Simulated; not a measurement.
# A free layer of PtSe2, part 3 of 4

This session takes PtSe2 and sets out to relax the free sheet, then repeat the electronic structure at other levels of theory.

DFT PBE+D3(BJ), scalar-relativistic, plane waves, PAW.

**4. Changed: xc lda, ecutwfc left out**

The input, input.yaml:

```yaml
crystal:
  lattice:
    - [3.7061056796, 0.0, 0.0]
    - [-1.8530528398, 3.2095816676, 0.0]
    - [0.0, 0.0, 32.0]
  atoms:
    - { symbol: Pt, position: [0.0, 0.0, 0.5] }
    - { symbol: Se, position: [0.3333333333, 0.6666666667, 0.5414082159] }
    - { symbol: Se, position: [0.6666666667, 0.3333333333, 0.4585917841] }
  periodic: [true, true, false]
kpoints:
  mp_grid: { grid: [12, 12, 1] }
hamiltonian:
  xc: lda
  dispersion: d3bj
scf:
  occupations: { method: gaussian, width: 0.02 }
output:
  forces: true
  eigenvalues: true
  stress: true
```

On the command line:

```sh
$ dft run input.yaml --threads 2 --pin off --max-ram 5120MiB --backend cpu --events-out ev --progress --plain --runs-dir out
```

Log, cut to the lines that bear on the results:

```text
Warning: the engine holds no damping parameters fitted to this dispersion correction and functional, so the run takes those fitted to pbe (hamiltonian.dispersion, under Limitations)
Warning: RAYON_NUM_THREADS=2 ignored (pool sized by the plan → 2); use --threads N
[...]
Pseudopotentials: kind: paw
Pseudopotential: Pt, paw, valence charge 18, recommended cutoff 420 eV (normal), Pt.paw
Pseudopotential: Se, paw, valence charge 16, recommended cutoff 420 eV (normal), Se.paw
Functional definition: SPW92
[...]
Crystal: 3 atoms, lattice volume = 380.642 Å³
[...]
E sigma→0 (E₀):  -23013.353780 eV
Fermi energy:    -5.229572 eV
[...]
--- Forces (eV/Å), atoms counted from 1 ---
  atom   1  Pt    -0.00000000    -0.00000000     0.00000000
  atom   2  Se    -0.00000000     0.00000000    -0.70814258
  atom   3  Se     0.00000000    -0.00000000     0.70814258
[...]
--- 2D stress c σ (N/m, compression-positive) ---
       -3.903504      -0.000000      -0.000000
       -0.000000      -3.903504      -0.000000
        0.000000       0.000000       0.000000
  P = ½ c Tr σ = -3.9035 N/m
--- Band table (eV; the first three rows and the last of 19) ---
[...]
  ° read free of the cell's end (the report's vacuum.weakly_bound_levels)
```

Run time: 6.5 s. Hardware: 2 threads of Arm Neoverse V2, shared host; peak memory 0.59 GiB.

```csv
run,ending,energy change,gap (eV),force (eV/Å),cycles,time
step 3,converged,-,1.38,0.00,-,47 s
variant,converged,not comparable,1.31,0.71,7,6.5 s
```

Total energies don't compare across a change of functional; the gap on the mesh goes from 1.38 to 1.31 eV and the largest force goes from 0.00 to 0.71 eV/Å.

**5. Relaxing again on a mesh for the new cell**

The input, input.yaml:

```yaml
crystal:
  lattice:
    - [3.7061056796, 0.0, 0.0]
    - [-1.8530528398, 3.2095816676, 0.0]
    - [0.0, 0.0, 32.0]
  atoms:
    - { symbol: Pt, position: [0.0, 0.0, 0.5] }
    - { symbol: Se, position: [0.3333333333, 0.6666666667, 0.5414082159] }
    - { symbol: Se, position: [0.6666666667, 0.3333333333, 0.4585917841] }
  periodic: [true, true, false]
basis:
  ecutwfc: 420
kpoints:
  mp_grid: { grid: [12, 12, 1] }
hamiltonian:
  xc: pbe
  dispersion: d3bj
scf:
  occupations: { method: gaussian, width: 0.02 }
output:
  forces: true
  stress: true
  eigenvalues: true
  write_density: true
  write_potential: true
  elf: true
  volumetric_format: npy
relax:
  adjacent_minimum: "off"
  f_tol: 0.005
  max_steps: 80
  cell: { stress_2d_tol: 0.02 }
```

On the command line:

```sh
$ dft run input.yaml --threads 2 --pin off --max-ram 5120MiB --backend cpu --events-out ev --progress --plain --runs-dir out
```

Log:

```text
Warning: RAYON_NUM_THREADS=2 ignored (pool sized by the plan → 2); use --threads N
[... 9 set-up lines as earlier in the session ...]
Crystal: 3 atoms, lattice volume = 380.642 Å³
Basis set: ecut = 420 eV, 7463 PW (Γ), exchange–correlation on 50×50×432 points (8 copies of the dense FFT grid, shifted against one another)
Bands: 30, of which v1, the nominal top of the filled ones, is band 25 counted from 1 (24 counted from 0)
[... 1 set-up line as earlier in the session ...]
Space group: P-3m1 (ITA 164), of the structure as read, at distance tolerance 7.2e-5 Å
k-points: 19 of 144
[... 8 set-up lines as earlier in the session ...]
SCF iter   1: F=—  HF=-23463.253101 eV  |F-HF|=—  |Δ(HF+E_count)|=         —  Δρ=1.36e-3  dr2=7.82e-3  ethr=1.77e-3  ⟨swp⟩=14.5  Hψ=3682  notcnv=0
preconditioner: auto → Resta (q_TF=auto, 1.945 Å⁻¹)  ε∞=1.9  [insulator: Δε(μ)=1.384 eV  Ē_g=9.351 eV  σ=0.020 eV  W_gap=1.00  n_scr=18 (ndim 8)  ℏωp=8.9 eV  f_vac=0.802  D(μ)=0.00/eV (n_scr^D=0)  ε∞_Penn≈1.9  vacuum switching on, ρ_ref=6.3e-3 e/Å³]
SCF iter   2: F=—  HF=-23463.247377 eV  |F-HF|=—  |Δ(HF+E_count)|=   5.72e-3  Δρ=1.00e-3  dr2=7.32e-3  ethr=1.56e-5  ⟨swp⟩=4.5  Hψ=1747  notcnv=0  defer=19
SCF iter   3: F=—  HF=-23463.246252 eV  |F-HF|=—  |Δ(HF+E_count)|=   1.12e-3  Δρ=4.11e-4  dr2=3.42e-4  ethr=1.46e-5  ⟨swp⟩=2.5  Hψ=793  notcnv=0  defer=19
SCF iter   4: F=—  HF=-23463.246501 eV  |F-HF|=—  |Δ(HF+E_count)|=   2.50e-4  Δρ=8.54e-5  dr2=2.94e-5  ethr=6.84e-7  ⟨swp⟩=3.1  Hψ=1269  notcnv=0  defer=19
SCF iter   5: F=—  HF=-23463.246568 eV  |F-HF|=—  |Δ(HF+E_count)|=   6.67e-5  Δρ=3.14e-5  dr2=2.61e-6  ethr=5.89e-8  ⟨swp⟩=2.9  Hψ=896  notcnv=0  defer=19
SCF iter   6: F=—  HF=-23463.246570 eV  |F-HF|=—  |Δ(HF+E_count)|=   2.13e-6  Δρ=5.59e-6  dr2=1.25e-7  ethr=5.22e-9  ⟨swp⟩=3.4  Hψ=1274  notcnv=0  defer=19
iter 7 did not close the SCF: its close was put off until two iterations running show no level that it waits for move by more than its bar (scf_convergence_deferred on its scf_iter line)
SCF iter   7: F=-23463.246570 eV  HF=-23463.246570 eV  |F-HF|=2.91e-8  |Δ(HF+E_count)|=   1.21e-8  Δρ=1.73e-6  dr2=8.26e-9  ethr=2.00e-10  ⟨swp⟩=24.4  Hψ=5683  notcnv=0
iter 8 did not close the SCF: its close was put off until two iterations running show no level that it waits for move by more than its bar (scf_convergence_deferred on its scf_iter line)
SCF iter   8: F=-23463.246570 eV  HF=-23463.246570 eV  |F-HF|=4.85e-9  |Δ(HF+E_count)|=   2.56e-8  Δρ=3.81e-7  dr2=4.49e-10  ethr=1.65e-11  ⟨swp⟩=11.1  Hψ=4111  notcnv=0
SCF iter   9: F=-23463.246570 eV  HF=-23463.246570 eV  |F-HF|=1.17e-9  |Δ(HF+E_count)|=   3.87e-9  Δρ=9.22e-8  dr2=2.94e-11  ethr=1.00e-12  ⟨swp⟩=7.8  Hψ=3442  notcnv=0
SCF 1 converged in 9 iterations: F = -23463.246570 eV  dr2 = 2.94e-11
relax step   1: F+E_penalty+E_count = -23463.24657019 eV  Δ(F+E_penalty+E_count) = +0.000e0 eV  max|allowed force component| = 5.928e-5 eV/Å  Δτ_max = 0.0000 Å  P = +0.017 N/m  Ω = 380.642 Å³  fix = [c, alpha, beta]  reactions: c +0.000 N/m  (9 SCF iters, dr2 threshold 1.00e-7 eV, accepted)
[... 2 set-up lines as earlier in the session ...]
iter 1 solved again at ethr=5.49e-7 eV; its pass at ethr=3.10e-3 eV (dr2=2.75e-4 eV) is discarded
SCF iter   1: F=—  HF=-23463.246502 eV  |F-HF|=—  |Δ(HF+E_count)|=         —  Δρ=1.52e-6  dr2=6.33e-9  ethr=5.49e-7  ⟨swp⟩=5.9  Hψ=5925  notcnv=0
eigensolver tolerance schedule: the retry pair's looser diagonalisation over-reported the residual by 43411.02 of it (diagonalisation noise at an unbounded share of the residual, at the tolerance the schedule requests for it); recorded, not acted on — ethr = c·dr2/N_el stays at c = 1.0e-1
preconditioner: auto → Resta (q_TF=auto, 1.945 Å⁻¹)  ε∞=1.9  [insulator: Δε(μ)=1.378 eV  Ē_g=9.368 eV  σ=0.020 eV  W_gap=1.00  n_scr=18 (ndim 8)  ℏωp=8.9 eV  f_vac=0.802  D(μ)=0.00/eV (n_scr^D=0)  ε∞_Penn≈1.9  vacuum switching on, ρ_ref=6.4e-3 e/Å³]
SCF iter   2: F=—  HF=-23463.246570 eV  |F-HF|=—  |Δ(HF+E_count)|=   6.77e-5  Δρ=1.81e-6  dr2=1.73e-8  ethr=1.27e-11  ⟨swp⟩=6.2  Hψ=2242  notcnv=0
SCF iter   3: F=—  HF=-23463.246570 eV  |F-HF|=—  |Δ(HF+E_count)|=   2.85e-9  Δρ=7.32e-7  dr2=1.56e-9  ethr=1.27e-11  ⟨swp⟩=2.8  Hψ=809  notcnv=0
SCF iter   4: F=—  HF=-23463.246570 eV  |F-HF|=—  |Δ(HF+E_count)|=  1.27e-10  Δρ=5.16e-7  dr2=8.00e-10  ethr=3.12e-12  ⟨swp⟩=2.0  Hψ=768  notcnv=0
SCF iter   5: F=—  HF=-23463.246570 eV  |F-HF|=—  |Δ(HF+E_count)|=  6.91e-11  Δρ=1.52e-7  dr2=4.30e-11  ethr=1.60e-12  ⟨swp⟩=2.7  Hψ=1073  notcnv=0
SCF iter   6: F=—  HF=-23463.246570 eV  |F-HF|=—  |Δ(HF+E_count)|=  3.27e-11  Δρ=9.79e-8  dr2=3.37e-11  ethr=1.00e-12  ⟨swp⟩=1.9  Hψ=717  notcnv=0
SCF iter   7: F=-23463.246570 eV  HF=-23463.246570 eV  |F-HF|=7.64e-11  |Δ(HF+E_count)|=    0.00e0  Δρ=2.58e-8  dr2=2.20e-12  ethr=1.00e-12  ⟨swp⟩=10.6  Hψ=3815  notcnv=0
SCF 2 converged in 7 iterations: F = -23463.246570 eV  dr2 = 2.20e-12
relax step   2: F+E_penalty+E_count = -23463.24657019 eV  Δ(F+E_penalty+E_count) = +3.638e-12 eV  max|allowed force component| = 6.059e-5 eV/Å  Δτ_max = 0.0000 Å  P = +0.017 N/m  Ω = 380.642 Å³  fix = [c, alpha, beta]  reactions: c +0.000 N/m  stress off target by 1.72e-2 N/m on what of the cell is left free  SCF on the basis re-selected at this cell (its energy is not comparable with the rows above)  (7 SCF iters)
basis re-selected at this cell: Δ(F+E_penalty+E_count) = +3.638e-12 eV, ΔP = -0.000 N/m vs the last step (what re-selecting the basis moved, of the pressure what is left beyond the Pulay correction that the steps carried, after the strain that the cell walked since its last selection, with what the two solves' SCF thresholds leave and, on support functions, any second-order correction that the steps lacked; it is no measure of the basis error at this ecutwfc). This SCF's stress stands 1.72e-2 N/m from its target on what of the cell is left free (relax.cell.stress_2d_tol is 2.00e-2 N/m) and its largest allowed force component is 6.06e-5 eV/Å (relax.f_tol is 5.00e-3 eV/Å): within both
WARN: The output density's exchange-correlation potential varies sharply where the density is thin. Do not read a vacuum level from v_tot or v_xc, or from such a field of the output density. On a cell that repeats whose density bears no net charge and no dipole along the vacuum's axis use v_es (v_loc + v_h of the components); under efield.dipole_correction with no amplitude use v_es + v_field, which holds any external_charges[].barrier, or the levels of the report's work_function block, which leave it out; under a non-zero efield.amplitude the vacuum is tilted and has no level; on a cell that repeats and bears such a dipole with no correction it is tilted too, and efield.dipole_correction with no amplitude gives each side of its ramp a level where efield: is served; in a cell that repeats whose density bears a net charge (total_charge, or a fill off its count) it is curved and has none; of a slab under crystal.periodic whose density bears no net charge use v_es, which has a level on each side, short of where the two are joined; of another it falls or rises all the way out and has none; of a slab beside external_charges read slab_vacuum_level instead, which it has where they leave it neutral. The grid or the basis barely resolves most such structure, and the values can differ between equally converged runs; as a rule a tighter scf.convergence.dr2_threshold does not remove it. Where the density itself ripples (under the LDA too) a higher basis.ecutwfc lessens it. The files hold the spikes' plane waves up to the density's cutoff. Files: v_tot_of_output_density and the like, and their columns of v_z.tsv (output.write_potential); v_xc_of_output_density and the like, and their columns of v_comp_z.tsv (output.write_potential_components). Measured: with its Gaussian average of σ = 0.25 Å subtracted twice, the exchange-correlation potential is over 0.1 eV at 4 of the grid points where the equally averaged density (valence and model cores) is under 1e-3 e/Å³, and 0.164 eV at the most among them, at an averaged density of 2.6e-9 e/Å³. See output.write_potential in the manual, Limitations
SCF converged after 7 iterations
Free energy (F): -23463.246570 eV
Harris-Foulkes:  -23463.246570 eV  (|F-HF|=7.64e-11)
Internal energy: -23463.246570 eV  (E = F + TS)
E sigma→0 (E₀):  -23463.246570 eV
Fermi energy:    -4.958796 eV
--- Per-component energies (eV) ---
  E_band       = -1846.864805
  E_kinetic    = 873.348032
  E_local      = -133416.349045  (includes V_loc(G=0)·N_el)
  E_nonlocal   = -990.959578
  E_hartree    = 66019.349026
  E_xc         = -469.811069
  E_vxc        = -498.653775  (∫ρ·V_xc dr)
  E_paw        = -13277.691002  (= ΣΔE_a)
  E_vpaw       = 147.052610  (= ΣTr[D̂ρ^β])
  E_aug_tail   = -0.000980  (compensation charges beyond the density's cutoff)
  E_ewald      = 57799.764048
  E_disp       = -0.896002  (pairwise vdW)
  E_smearing   = -0.000000  (= −TS)
  E_closure    = -0.000000  (closes the sum)
  Σ components = -23463.246570   (vs F -23463.246570, Δ=0.00e0)
--- Forces (eV/Å), atoms counted from 1 ---
  atom   1  Pt    -0.00000000    -0.00000000     0.00000000
  atom   2  Se    -0.00000000     0.00000000     0.00006059
  atom   3  Se     0.00000000    -0.00000000    -0.00006059
  max |Σ_I F_I| component: 3.47e-18 eV/Å
--- 2D stress c σ (N/m, compression-positive) ---
        0.017233      -0.000000       0.000000
       -0.000000       0.017233       0.000000
        0.000000       0.000000       0.000000
  P = ½ c Tr σ = 0.0172 N/m
--- Band table (eV; the first three rows and the last of 19) ---
  k-point 0: bands = ["-104.1175", "-58.3394", "-58.3394", "-58.2927", "-53.0280", "-53.0280", "-53.0263", "-53.0263", "-52.9951", "-52.9951", "-52.9924", "-52.9924", "-52.9811", "-52.9807", "-19.6989", "-17.9347", "-10.8108", "-10.7433", "-10.7433", "-8.5289", "-8.5289", "-6.9575", "-6.3284", "-5.6521", "-5.6521", "-2.6879", "-2.6879", "-1.1459 (-1.1459°)", "-0.4455", "-0.0668"]
  k-point 1: bands = ["-104.1175", "-58.3401", "-58.3396", "-58.2927", "-53.0279", "-53.0279", "-53.0265", "-53.0263", "-52.9951", "-52.9950", "-52.9925", "-52.9924", "-52.9811", "-52.9807", "-19.6234", "-17.9382", "-10.7641", "-10.7312", "-10.6984", "-8.6337", "-8.5836", "-7.1966", "-6.1972", "-5.7131", "-5.6480", "-3.1879", "-2.8020", "-0.8883 (-0.8883°)", "-0.3238", "0.3392"]
  k-point 2: bands = ["-104.1174", "-58.3420", "-58.3401", "-58.2925", "-53.0278", "-53.0277", "-53.0268", "-53.0263", "-52.9949", "-52.9946", "-52.9930", "-52.9925", "-52.9810", "-52.9807", "-19.4067", "-17.9491", "-10.7875", "-10.5801", "-10.5169", "-9.0195", "-8.6947", "-7.6441", "-5.9427", "-5.8564", "-5.7184", "-4.0179", "-3.0087", "-0.3467 (-0.3470°)", "-0.0387", "0.6514"]
  k-point 18: bands = ["-104.1172", "-58.3470", "-58.3470", "-58.2919", "-53.0276", "-53.0272", "-53.0272", "-53.0260", "-52.9954", "-52.9934", "-52.9934", "-52.9927", "-52.9806", "-52.9806", "-18.0334", "-18.0334", "-10.9340", "-10.5617", "-10.5617", "-9.1297", "-9.1297", "-8.1857", "-7.9637", "-6.6341", "-6.6341", "-3.8765", "-3.8765", "0.3933", "2.4576", "2.4576"]
  ° read free of the cell's end (the report's vacuum.weakly_bound_levels)
--- Relaxed structure (1 steps of the walk, 1 accepted, 1 SCFs on fresh bases) ---
  F+E_penalty+E_count = -23463.24657019 eV   max|allowed force component| = 6.059e-5 eV/Å   (the final SCF, on the basis selected at the relaxed cell)
  cell:  # Å, volume = 380.6416 Å³
    - [3.706105679574948, 0.0, 0.0]
    - [-1.853052839787474, 3.2095816676216957, 0.0]
    - [0.0, 0.0, 32.0]
  atoms:
    - { symbol: Pt, position: [0.0, 0.0, 0.5] }
    - { symbol: Se, position: [0.3333333333333333, 0.6666666666666666, 0.5414082159] }
    - { symbol: Se, position: [0.6666666666666666, 0.3333333333333333, 0.4585917841] }
```

It took 20 s on 2 threads of Arm Neoverse V2, shared host; peak memory 0.66 GiB.

Relaxation path:

| step | E - E(step 1) (eV/cell) | largest force component (eV/Å) |
| --- | --- | --- |
| 1 | 0.0000 | 0.0001 |
| 2 | 0.0000 | 0.0001 |

Step 1 is the start. Step 2 repeats the geometry before it on a plane-wave basis chosen anew for that cell, so its energy need not be comparable with the rows above.

This gives gap on the mesh 1.38 eV; ionisation potential 5.65 eV; electron affinity 4.27 eV.

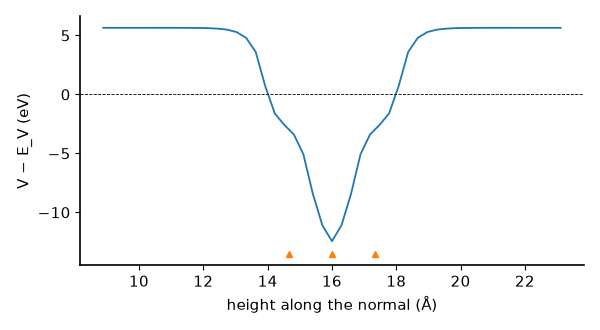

Plane-averaged electrostatic potential energy of an electron across the slab, counted from the valence-band top; triangles mark the atomic planes. The flat parts are the vacuum levels.

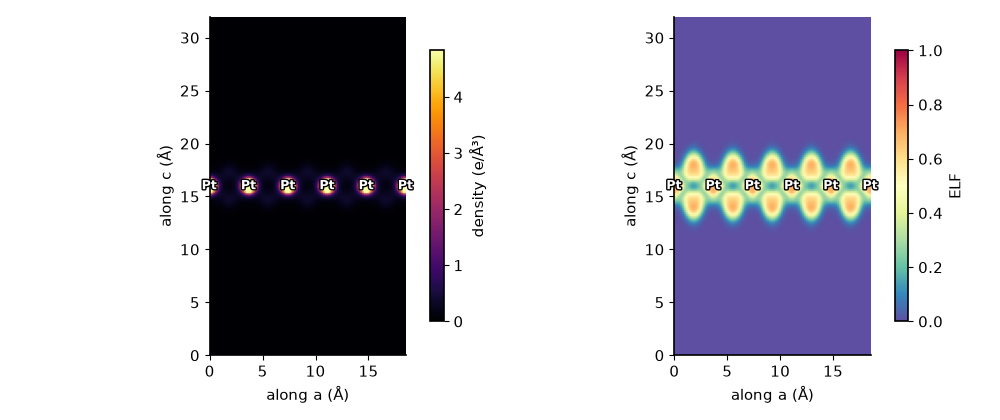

Density (left) and ELF (right) in a lattice plane of the grid's cell (edges 3.71 and 32.00 Å, at 0.000 of the third edge), which holds Pt. Only atoms in the plane are labelled; the density scale stops at 4.83 e/Å³. Both are smooth fields of the valence electrons: close to the nuclei they are not physical.

Maxima of ELF outside the ion cores: 0.89 beside Se, off the lines to its neighbours, 0.9 Å from Se; 0.80 on the Se–Pt line, 0.9 Å from Se.

**6. A further run, with the input changed**

Edit input.yaml of step 5 so:

```diff
@@ -19,14 +19,7 @@
   occupations: { method: gaussian, width: 0.02 }
+  convergence: { dr2_threshold: 0.0 }
+  max_iter: 100
 output:
   forces: true
+  eigenvalues: true
   stress: true
-  eigenvalues: true
-  write_density: true
-  write_potential: true
-  elf: true
-  volumetric_format: npy
-relax:
-  adjacent_minimum: "off"
-  f_tol: 0.005
-  max_steps: 80
-  cell: { stress_2d_tol: 0.02 }
```

On the command line:

```sh
$ dft run input.yaml --threads 2 --pin off --max-ram 5120MiB --backend cpu --events-out ev --progress --plain --runs-dir out
```

Log:

```text
Error: invalid value for `scf.convergence.dr2_threshold`: must be finite and > 0; got 0 eV
```

Wall time 0.02 s (2 threads of Arm Neoverse V2, shared host); peak memory 0.031 GiB.

**7. What went wrong**

The program refused the input before any cycle. The line that matters: «invalid value for `scf.convergence.dr2_threshold`: must be finite and > 0; got 0 eV»

Look at the input: scf.convergence.dr2_threshold is 0.0. The program checks this value's range before starting, and it fails the check.

What to do: delete scf.convergence.dr2_threshold (the default then holds).

[end of part 3 of 4]
